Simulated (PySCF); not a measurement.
```xyz
11
charge 0, multiplicity 1
C    -0.6779   -2.4976   -1.2513
C    -0.0394   -1.6108   -0.5206
C     0.1161   -0.2601    0.0306
C     0.8245   -1.3010    0.6193
O     1.7253   -1.7811    1.3802
C     2.2347   -1.1300    2.3715
O     1.9873   -0.0460    2.7661
H    -1.3354   -2.3242   -2.0734
H    -0.2077   -3.4838   -1.1120
H     0.0403    0.6788   -0.4264
H     3.0328   -1.7098    2.7555
```

Geometry: a frame of a GFN2-xTB molecular-dynamics simulation, not a minimum.

Describe the molecule in this file.

The molecule is C₅H₄O₂. SMILES: `C=C1C=C1OC=O`. Independent rings (smallest set): 1 of 3 members. Among its groups: ester, alkene. Coordination, clear cases only: 1 O bent; 1 C trigonal planar.

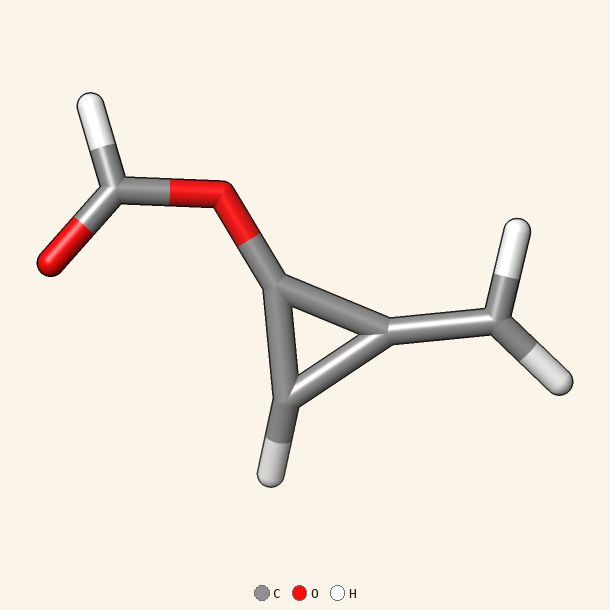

Timing: the TDDFT PBE0/def2-SVPD run behind this (11 atoms in its input) took 17 s of wall time on one thread of Intel Xeon Platinum 8375C, with a peak memory of 0.76 GiB. The host was shared with other jobs, which can slow a run.
